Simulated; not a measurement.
# Geometry relaxation of HfS5 (part 1 of 2)

System: HfS5 (P1, 12 atoms in the cell).
Method: DFT PBE, scalar-relativistic, plane waves, PAW.

The structure was made by a generator, so it may or may not be a known phase. The run did not end well. Figures and captions count atoms from 1; the log counts them from 0 in places.

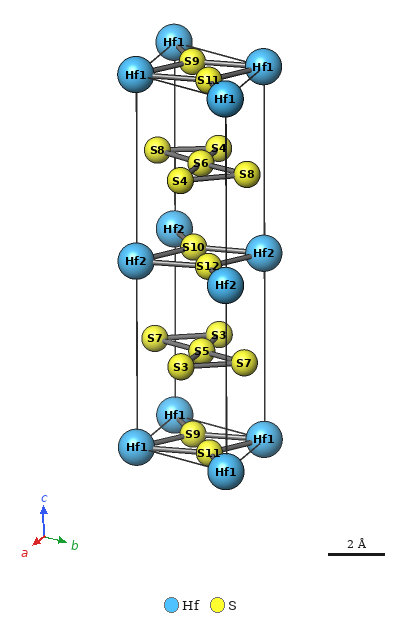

*The input geometry (ball-and-stick view of the cell of the calculation, set on other vectors, seen slightly off an axis; atoms are numbered from 1 in the order of the input). An atom can appear more than once, as a periodic image.*

**Input file**
```yaml
crystal:
  lattice:
    - [4.7127179169, 0.0688572179, 0.0203564321]
    - [-2.2967268585, 3.9964044294, -0.0138197498]
    - [0.0614089343, -0.0126847994, 14.0357699294]
  atoms:
    - { symbol: Hf, position: [-0.0094288981, 0.004514711, -0.000814363] }
    - { symbol: Hf, position: [-0.0057117695, -0.0053091955, 0.4997057615] }
    - { symbol: S, position: [0.4934742937, -0.0047722404, 0.2487638794] }
    - { symbol: S, position: [0.4942945559, -0.0130232944, 0.7490665969] }
    - { symbol: S, position: [0.5090343086, 0.5037464177, 0.2476822005] }
    - { symbol: S, position: [0.5024795035, 0.5051893775, 0.751409949] }
    - { symbol: S, position: [-0.0129974689, 0.4981372797, 0.2481299801] }
    - { symbol: S, position: [0.0068227895, 0.5298000187, 0.7521659458] }
    - { symbol: S, position: [0.3390647076, 0.6674071247, -0.0001902679] }
    - { symbol: S, position: [0.3514555203, 0.664896325, 0.5026681973] }
    - { symbol: S, position: [0.666843851, 0.3298353099, 0.000220528] }
    - { symbol: S, position: [0.6646686064, 0.319578166, 0.5011915924] }
basis:
  ecutwfc: 420
kpoints:
  mp_grid: { grid: [6, 6, 2] }
hamiltonian:
  xc: pbe
scf:
  occupations: { method: gaussian, width: 0.2 }
  lower_state_search: "off"
output:
  forces: true
  stress: true
  eigenvalues: true
relax:
  adjacent_minimum: "off"
  f_tol: 0.025
  max_steps: 60
  cell: { stress_tol: 0.25 }
```

Run as:
```bash
dft run input.yaml --threads 1 --pin off --max-ram 2560MiB --backend cpu --events-out ev --progress --plain --runs-dir out
```

**What the program printed**
```
Engine: dft, x86_64-unknown-linux-gnu
Pseudopotentials: kind: paw
Pseudopotential: Hf, paw, valence charge 26, recommended cutoff 420 eV (normal), Hf.paw
Pseudopotential: S, paw, valence charge 6, recommended cutoff 420 eV (normal), S.paw
Functional definition: PBE
  parameter kappa = 0.804
  parameter beta = 0.06672455060314922
  exchange = pbe_x(kappa = kappa, mu = beta*pi^2/3)
  correlation = pbe_c(beta = beta)
Crystal: 12 atoms, lattice volume = 266.563 Å³
Basis set: ecut = 420 eV, 5207 PW (Γ), exchange–correlation on 64×64×192 points (8 copies of the dense FFT grid, shifted against one another)
Bands: 68, of which v1, the nominal top of the filled ones, is band 56 counted from 1 (55 counted from 0)
Symmetry: 1 space group operations
Space group: P1 (ITA 1), of the structure as read, at distance tolerance 6.4e-5 Å
k-points: 40 of 72 (time reversal used)
Non-local potential: Hf, projectors of the file, l = 0: 3, l = 1: 2, l = 2: 2, l = 3: 3
Non-local potential: S, projectors of the file, l = 0: 2, l = 1: 2, l = 2: 2
PAW form: soft (Blöchl's): semilocal exchange-correlation on the pseudo side does not see the compensation charge
PAW one-centre angular grid: Hf, 590 points (default); XC on 64 Gauss nodes
PAW one-centre angular grid: S, 110 points (default); XC on 64 Gauss nodes
Initial density: superposition of atomic densities (neutral atoms: chi_scale 0, normalization atom), corrected by the library's trained network
Initial wavefunctions: pseudopotential atomic-orbital guess
Functional: x = pbe(κ = 0.804, μ = 0.2195149727645171), c = pbe(β = 0.06672455060314922)
SCF iter   1: F=—  HF=-40461.348991 eV  |F-HF|=—  |Δ(HF+E_count)|=         —  Δρ=1.01e-2  dr2=1.14e0  ethr=1.77e-3  ⟨swp⟩=5.0  Hψ=9435  notcnv=0
preconditioner: auto → LDOS  [metal: Δε(μ)=0.040 eV  Ē_g=9.967 eV  σ=0.200 eV  W_gap=0.11  n_scr=56 (ndim 8)  ℏωp=22.3 eV  f_vac=0.018  D(μ)=6.30/eV (n_scr^D=48)  β→1.0]
SCF iter   2: F=—  HF=-40461.305154 eV  |F-HF|=—  |Δ(HF+E_count)|=   4.38e-2  Δρ=8.98e-3  dr2=6.84e-1  ethr=1.01e-3  ⟨swp⟩=2.9  Hψ=4486  notcnv=0  defer=76
SCF iter   3: F=—  HF=-40461.223671 eV  |F-HF|=—  |Δ(HF+E_count)|=   8.15e-2  Δρ=1.39e-3  dr2=2.27e-2  ethr=6.10e-4  ⟨swp⟩=2.0  Hψ=2978  notcnv=0  defer=76
SCF iter   4: F=—  HF=-40461.221818 eV  |F-HF|=—  |Δ(HF+E_count)|=   1.85e-3  Δρ=3.35e-4  dr2=2.94e-4  ethr=2.03e-5  ⟨swp⟩=2.0  Hψ=4280  notcnv=0  defer=64
SCF iter   5: F=—  HF=-40461.221620 eV  |F-HF|=—  |Δ(HF+E_count)|=   1.98e-4  Δρ=1.42e-4  dr2=1.14e-4  ethr=2.62e-7  ⟨swp⟩=2.0  Hψ=4826  notcnv=0  defer=64
SCF iter   6: F=—  HF=-40461.221619 eV  |F-HF|=—  |Δ(HF+E_count)|=   1.15e-6  Δρ=6.31e-5  dr2=1.98e-5  ethr=1.02e-7  ⟨swp⟩=2.8  Hψ=4549  notcnv=0  defer=64
SCF iter   7: F=—  HF=-40461.221935 eV  |F-HF|=—  |Δ(HF+E_count)|=   3.16e-4  Δρ=1.33e-5  dr2=5.60e-7  ethr=1.77e-8  ⟨swp⟩=2.8  Hψ=4667  notcnv=0  defer=1
SCF iter   8: F=-40461.221935 eV  HF=-40461.221935 eV  |F-HF|=3.79e-8  |Δ(HF+E_count)|=   1.96e-7  Δρ=4.59e-6  dr2=9.16e-8  ethr=8.93e-11  ⟨swp⟩=9.6  Hψ=12434  notcnv=0
SCF 1 converged in 8 iterations: F = -40461.221935 eV  dr2 = 9.16e-8
  greatest PAW one-centre occupation: 0.998 electrons in one spin orbital (limit 2), on the Hf atom at site 1 (counted from 0), in its partial waves of l = 3
relax step   1: F+E_penalty+E_count = -40461.22193479 eV  Δ(F+E_penalty+E_count) = +0.000e0 eV  max|allowed force component| = 6.852e-1 eV/Å  Δτ_max = 0.0000 Å  P = -1.053 GPa  Ω = 266.563 Å³  (8 SCF iters, dr2 threshold 1.00e-7 eV, accepted)
Crystal: 12 atoms, lattice volume = 260.322 Å³
Basis set: ecut = 420 eV, 5101 PW (Γ), exchange–correlation on 64×64×192 points (8 copies of the dense FFT grid, shifted against one another)
Initial density: handed on by an earlier stage of this run
Initial wavefunctions: those handed on with the density
iter 1 solved again at ethr=2.35e-3 eV; its pass at ethr=3.10e-3 eV (dr2=2.63e0 eV) is discarded
SCF iter   1: F=—  HF=-40461.604232 eV  |F-HF|=—  |Δ(HF+E_count)|=         —  Δρ=1.82e-2  dr2=2.64e0  ethr=2.35e-3  ⟨swp⟩=1.0  Hψ=13759  notcnv=0
preconditioner: auto → LDOS  [metal: Δε(μ)=0.019 eV  Ē_g=10.043 eV  σ=0.200 eV  W_gap=0.05  n_scr=54 (ndim 8)  ℏωp=22.5 eV  f_vac=0.026  D(μ)=8.54/eV (n_scr^D=64)  β→1.0]
SCF iter   2: F=—  HF=-40461.506475 eV  |F-HF|=—  |Δ(HF+E_count)|=   9.78e-2  Δρ=1.35e-2  dr2=6.40e-1  ethr=2.35e-3  ⟨swp⟩=3.3  Hψ=6068  notcnv=0  defer=6
SCF iter   3: F=—  HF=-40461.320323 eV  |F-HF|=—  |Δ(HF+E_count)|=   1.86e-1  Δρ=2.41e-3  dr2=3.22e-2  ethr=5.72e-4  ⟨swp⟩=3.0  Hψ=5769  notcnv=0  defer=122
SCF iter   4: F=—  HF=-40461.315455 eV  |F-HF|=—  |Δ(HF+E_count)|=   4.87e-3  Δρ=4.61e-4  dr2=1.21e-3  ethr=2.88e-5  ⟨swp⟩=2.0  Hψ=4910  notcnv=0  defer=122
SCF iter   5: F=—  HF=-40461.315472 eV  |F-HF|=—  |Δ(HF+E_count)|=   1.72e-5  Δρ=1.70e-4  dr2=1.91e-4  ethr=1.08e-6  ⟨swp⟩=2.0  Hψ=4299  notcnv=0  defer=122
SCF iter   6: F=—  HF=-40461.315635 eV  |F-HF|=—  |Δ(HF+E_count)|=   1.63e-4  Δρ=6.68e-5  dr2=1.66e-5  ethr=1.71e-7  ⟨swp⟩=2.0  Hψ=4760  notcnv=0  defer=124
SCF iter   7: F=—  HF=-40461.315637 eV  |F-HF|=—  |Δ(HF+E_count)|=   2.21e-6  Δρ=2.28e-5  dr2=2.30e-6  ethr=1.48e-8  ⟨swp⟩=2.0  Hψ=4766  notcnv=0  defer=124
SCF iter   8: F=-40461.315637 eV  HF=-40461.315637 eV  |F-HF|=4.09e-7  |Δ(HF+E_count)|=   5.10e-8  Δρ=9.59e-6  dr2=5.08e-7  ethr=1.07e-9  ⟨swp⟩=10.6  Hψ=13199  notcnv=0
SCF 2 converged in 8 iterations: F = -40461.315637 eV  dr2 = 5.08e-7
  greatest PAW one-centre occupation: 0.998 electrons in one spin orbital (limit 2), on the Hf atom at site 0 (counted from 0), in its partial waves of l = 3
relax step   2: F+E_penalty+E_count = -40461.31563702 eV  Δ(F+E_penalty+E_count) = -9.370e-2 eV  max|allowed force component| = 6.455e-1 eV/Å  Δτ_max = 0.1919 Å  P = +0.296 GPa  Ω = 260.322 Å³  energy of the carried Pulay correction = +5.715e-4 eV  (8 SCF iters, dr2 threshold 1.20e-6 eV, accepted)
Crystal: 12 atoms, lattice volume = 257.460 Å³
Basis set: ecut = 420 eV, 5055 PW (Γ), exchange–correlation on 64×64×192 points (8 copies of the dense FFT grid, shifted against one another)
iter 1 solved again at ethr=4.27e-4 eV; its pass at ethr=3.10e-3 eV (dr2=4.78e-1 eV) is discarded
SCF iter   1: F=—  HF=-40461.578760 eV  |F-HF|=—  |Δ(HF+E_count)|=         —  Δρ=1.56e-2  dr2=4.80e-1  ethr=4.27e-4  ⟨swp⟩=1.0  Hψ=14725  notcnv=0
preconditioner: auto → LDOS  [metal: Δε(μ)=0.001 eV  Ē_g=10.077 eV  σ=0.200 eV  W_gap=0.00  n_scr=54 (ndim 8)  ℏωp=22.7 eV  f_vac=0.023  D(μ)=8.30/eV (n_scr^D=60)  β→1.0]
SCF iter   2: F=—  HF=-40461.589470 eV  |F-HF|=—  |Δ(HF+E_count)|=   1.07e-2  Δρ=7.90e-3  dr2=2.49e-1  ethr=4.27e-4  ⟨swp⟩=3.2  Hψ=5820  notcnv=0  defer=1
SCF iter   3: F=—  HF=-40461.512035 eV  |F-HF|=—  |Δ(HF+E_count)|=   7.74e-2  Δρ=1.82e-3  dr2=8.19e-3  ethr=2.23e-4  ⟨swp⟩=3.0  Hψ=5421  notcnv=0  defer=5
SCF iter   4: F=—  HF=-40461.510772 eV  |F-HF|=—  |Δ(HF+E_count)|=   1.26e-3  Δρ=2.94e-4  dr2=2.34e-4  ethr=7.32e-6  ⟨swp⟩=2.0  Hψ=4914  notcnv=0  defer=5
SCF iter   5: F=—  HF=-40461.510902 eV  |F-HF|=—  |Δ(HF+E_count)|=   1.30e-4  Δρ=9.81e-5  dr2=2.44e-5  ethr=2.09e-7  ⟨swp⟩=2.0  Hψ=4922  notcnv=0  defer=8
SCF iter   6: F=—  HF=-40461.510908 eV  |F-HF|=—  |Δ(HF+E_count)|=   5.87e-6  Δρ=4.32e-5  dr2=5.93e-6  ethr=2.17e-8  ⟨swp⟩=2.0  Hψ=4940  notcnv=0  defer=8
SCF iter   7: F=-40461.510909 eV  HF=-40461.510909 eV  |F-HF|=5.05e-7  |Δ(HF+E_count)|=   8.42e-7  Δρ=1.56e-5  dr2=9.72e-7  ethr=1.07e-9  ⟨swp⟩=6.1  Hψ=14746  notcnv=0
SCF 3 converged in 7 iterations: F = -40461.510909 eV  dr2 = 9.72e-7
relax step   3: F+E_penalty+E_count = -40461.51090867 eV  Δ(F+E_penalty+E_count) = -1.953e-1 eV  max|allowed force component| = 6.519e-1 eV/Å  Δτ_max = 0.2000 Å  P = +0.836 GPa  Ω = 257.460 Å³  energy of the carried Pulay correction = +8.380e-4 eV  (7 SCF iters, dr2 threshold 1.20e-6 eV, accepted)
Crystal: 12 atoms, lattice volume = 255.117 Å³
Basis set: ecut = 420 eV, 5007 PW (Γ), exchange–correlation on 64×64×192 points (8 copies of the dense FFT grid, shifted against one another)
iter 1 solved again at ethr=7.24e-4 eV; its pass at ethr=3.10e-3 eV (dr2=8.11e-1 eV) is discarded
SCF iter   1: F=—  HF=-40461.953956 eV  |F-HF|=—  |Δ(HF+E_count)|=         —  Δρ=1.74e-2  dr2=8.13e-1  ethr=7.24e-4  ⟨swp⟩=1.0  Hψ=14825  notcnv=0
preconditioner: auto → LDOS  [metal: Δε(μ)=0.008 eV  Ē_g=10.135 eV  σ=0.200 eV  W_gap=0.02  n_scr=54 (ndim 8)  ℏωp=22.8 eV  f_vac=0.029  D(μ)=7.38/eV (n_scr^D=50)  β→1.0]
SCF iter   2: F=—  HF=-40461.957934 eV  |F-HF|=—  |Δ(HF+E_count)|=   3.98e-3  Δρ=1.01e-2  dr2=3.78e-1  ethr=7.24e-4  ⟨swp⟩=3.5  Hψ=5898  notcnv=0  defer=1
SCF iter   3: F=—  HF=-40461.841401 eV  |F-HF|=—  |Δ(HF+E_count)|=   1.17e-1  Δρ=2.06e-3  dr2=1.40e-2  ethr=3.37e-4  ⟨swp⟩=3.0  Hψ=5757  notcnv=0  defer=22
SCF iter   4: F=—  HF=-40461.839255 eV  |F-HF|=—  |Δ(HF+E_count)|=   2.15e-3  Δρ=4.26e-4  dr2=7.62e-4  ethr=1.25e-5  ⟨swp⟩=2.0  Hψ=4895  notcnv=0  defer=22
SCF iter   5: F=—  HF=-40461.839320 eV  |F-HF|=—  |Δ(HF+E_count)|=   6.52e-5  Δρ=1.19e-4  dr2=4.24e-5  ethr=6.80e-7  ⟨swp⟩=2.0  Hψ=3730  notcnv=0  defer=25
SCF iter   6: F=—  HF=-40461.839340 eV  |F-HF|=—  |Δ(HF+E_count)|=   2.02e-5  Δρ=4.53e-5  dr2=4.56e-6  ethr=3.79e-8  ⟨swp⟩=2.0  Hψ=4900  notcnv=0  defer=25
SCF iter   7: F=-40461.839343 eV  HF=-40461.839344 eV  |F-HF|=9.74e-7  |Δ(HF+E_count)|=   3.98e-6  Δρ=1.81e-5  dr2=9.48e-7  ethr=1.07e-9  ⟨swp⟩=9.2  Hψ=15168  notcnv=0
SCF 4 converged in 7 iterations: F = -40461.839343 eV  dr2 = 9.48e-7
relax step   4: F+E_penalty+E_count = -40461.83934316 eV  Δ(F+E_penalty+E_count) = -3.284e-1 eV  max|allowed force component| = 7.480e-1 eV/Å  Δτ_max = 0.1952 Å  P = +1.164 GPa  Ω = 255.117 Å³  energy of the carried Pulay correction = +1.059e-3 eV  (7 SCF iters, dr2 threshold 1.20e-6 eV, accepted)
Crystal: 12 atoms, lattice volume = 251.960 Å³
Basis set: ecut = 420 eV, 4943 PW (Γ), exchange–correlation on 64×64×192 points (8 copies of the dense FFT grid, shifted against one another)
iter 1 solved again at ethr=8.90e-4 eV; its pass at ethr=3.10e-3 eV (dr2=9.97e-1 eV) is discarded
SCF iter   1: F=—  HF=-40462.651875 eV  |F-HF|=—  |Δ(HF+E_count)|=         —  Δρ=1.94e-2  dr2=1.01e0  ethr=8.90e-4  ⟨swp⟩=1.0  Hψ=15385  notcnv=0
preconditioner: auto → LDOS  [metal: Δε(μ)=0.007 eV  Ē_g=10.228 eV  σ=0.200 eV  W_gap=0.02  n_scr=54 (ndim 8)  ℏωp=22.9 eV  f_vac=0.037  D(μ)=7.11/eV (n_scr^D=50)  β→1.0]
SCF iter   2: F=—  HF=-40462.660305 eV  |F-HF|=—  |Δ(HF+E_count)|=   8.43e-3  Δρ=1.33e-2  dr2=6.96e-1  ethr=8.90e-4  ⟨swp⟩=3.6  Hψ=6392  notcnv=0  defer=10
SCF iter   3: F=—  HF=-40462.455816 eV  |F-HF|=—  |Δ(HF+E_count)|=   2.04e-1  Δρ=2.11e-3  dr2=1.52e-2  ethr=6.22e-4  ⟨swp⟩=3.0  Hψ=5722  notcnv=0  defer=39
SCF iter   4: F=—  HF=-40462.454234 eV  |F-HF|=—  |Δ(HF+E_count)|=   1.58e-3  Δρ=6.16e-4  dr2=1.94e-3  ethr=1.36e-5  ⟨swp⟩=2.0  Hψ=4142  notcnv=0  defer=39
SCF iter   5: F=—  HF=-40462.453989 eV  |F-HF|=—  |Δ(HF+E_count)|=   2.45e-4  Δρ=1.52e-4  dr2=8.35e-5  ethr=1.73e-6  ⟨swp⟩=2.0  Hψ=4604  notcnv=0  defer=39
```

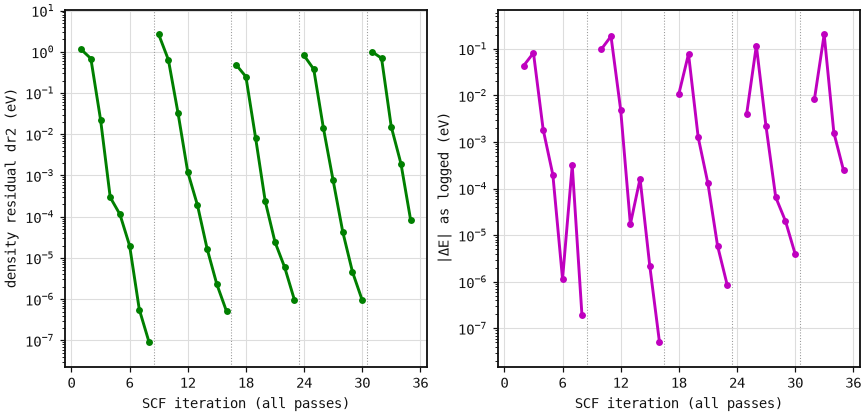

*Convergence of the self-consistent field: density residual dr2 and size of the energy change against the SCF iteration. Dotted lines part the SCF passes that the log prints in full.*

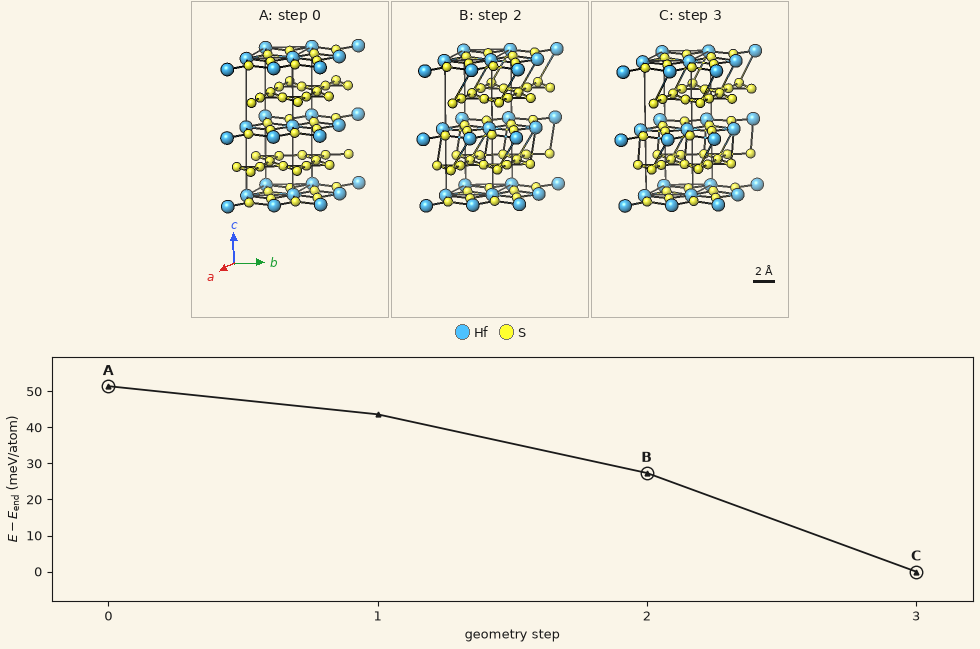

*Frames of the relaxation (ball-and-stick view of the cell of the calculation, repeated 2 × 2 × 1, seen slightly off an axis) above the curves, on which the letters mark them (the first geometry is step 0 here and step 1 in the log).*

Run time: the PBE cell relaxation behind this (12 atoms in its input) was stopped at its time limit after 9.5 min of wall time on one thread of Intel Xeon at 2.5 GHz (Skylake/Cascade Lake), with a peak memory of 0.81 GiB. The host was shared, so the time is rough. The program was a development build.
